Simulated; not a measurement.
# H2S2 (disulfides): RPA@PBE/STO-3G

Aim: the electronic atomisation energy of H2S2 (disulfides) at RPA@PBE/STO-3G, from 3 runs. 

Program for the calculation: unnamed code.

### 1 Starting point

H2S2 has 4 atoms, charge 0, and is taken as a singlet. As SMILES, `SS`. The coordinates come from a PBE0-D4/def2-TZVP relaxation.

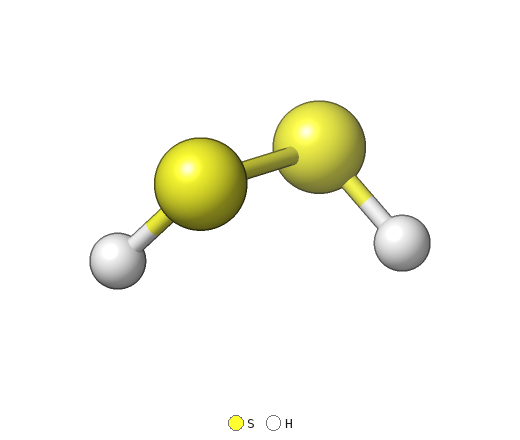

Viewed from a chosen angle; sulfur yellow, hydrogen white.

### 2 The energy at RPA@PBE/STO-3G

File input.yaml:

```yaml
crystal:
  periodic: [false, false, false]
  atoms:
    - {symbol: S, position_ang: [0.784480, -0.789210, 0.166690]}
    - {symbol: S, position_ang: [0.060220, 1.121560, 0.067360]}
    - {symbol: H, position_ang: [-0.225420, -1.352590, 0.856880]}
    - {symbol: H, position_ang: [-0.619290, 1.020250, -1.090950]}
basis:
  gaussian:
    orbitals: STO-3G
correlation:
  method: rpa
  frozen_orbitals: {H: 0, S: 5}
accuracy: high
hamiltonian:
  xc: {name: PBE}
```

The run is started by

```console
$ dft run input.yaml --threads 1 --pin off --max-ram 3480MiB --events-out events.jsonl --progress --plain --runs-dir runs
```

The program printed:

```text
Warning: RAYON_NUM_THREADS=1 ignored (pool sized by the plan → 1); use --threads N
Functional definition: PBE
  name "PBE"
  parameter kappa = 0.804
  parameter beta = 0.06672455060314922
  exchange = pbe_x(kappa = kappa, mu = beta*pi^2/3)
  correlation = pbe_c(beta = beta)
344 factors; integrals over basis functions are off by at most 1.3e-8 eV
mean field evaluation 1: about -21452.1292 eV, gradient 4.6e0 eV
mean field evaluation 2: about -21452.1038 eV, gradient 4.7e0 eV
mean field evaluation 4: about -21452.2253 eV, gradient 2.1e-1 eV
mean field evaluation 8: about -21452.2253 eV, gradient 4.7e-4 eV
mean field -21452.22531791 eV, -788.3547395924 hartree, gradient 7.9e-8 eV, S^2 0.000000; 0 other end points of the search recorded, 0 dependent functions left out
10 core orbitals not correlated: weight in the atoms' cores, before any rotation towards them, 0.999 or more for the frozen orbitals, at most 0.000 for the correlated occupied ones
reference -21428.47865197 eV, -787.4820657155 hartree; 7, 7 occupied and 3, 3 virtual orbitals, 344 factors
Total energy: -21431.72138413 eV, -787.6012339244 hartree
```

Run time: 0.6 s. Hardware: 1 thread of Intel Xeon 6975P-C (Granite Rapids), shared host.

### 3 The H atom, same level

File in.yaml:

```yaml
crystal:
  periodic: [false, false, false]
  atoms:
    - {symbol: H, position_ang: [0.000000, 0.000000, 0.000000]}
basis:
  gaussian:
    orbitals: STO-3G
accuracy: high
magnetization:
  spin_polarized: true
  initial_magnetization: 1
hamiltonian:
  xc: {name: PBE}
correlation:
  method: rpa
  frozen_orbitals: {H: 0}
```

Run the same way, it converges to -0.46658 Eh (log not shown).

### 4 The S atom, same level

File molecule.yaml:

```yaml
crystal:
  periodic: [false, false, false]
  atoms:
    - {symbol: S, position_ang: [0.000000, 0.000000, 0.000000]}
basis:
  gaussian:
    orbitals: STO-3G
accuracy: high
hamiltonian:
  xc: pbe
magnetization:
  spin_polarized: true
  initial_magnetization: 2
correlation:
  method: rpa
  frozen_orbitals: {S: 5}
```

Run the same way, it converges to -393.15871 Eh (log not shown).

### 5 Summary of results

At RPA@PBE/STO-3G, 10 core orbitals frozen:

| quantity | value |
| --- | --- |
| molecule: total energy | -787.60123 Eh |
| molecule: RPA correlation energy (valence) | -119.2 mEh |
| H atom: total energy | -0.46658 Eh |
| H atom: RPA correlation energy | 0.0 mEh |
| H atom: ⟨S²⟩ | 0.750 |
| S atom: total energy | -393.15871 Eh |
| S atom: RPA correlation energy (valence) | -29.2 mEh |
| S atom: ⟨S²⟩ | 2.000 |
| electronic atomisation energy | 9.542 eV |

In words: Taking the molecule apart into free atoms costs 9.54 eV (220 kcal/mol), before zero-point energy and without spin-orbit coupling.
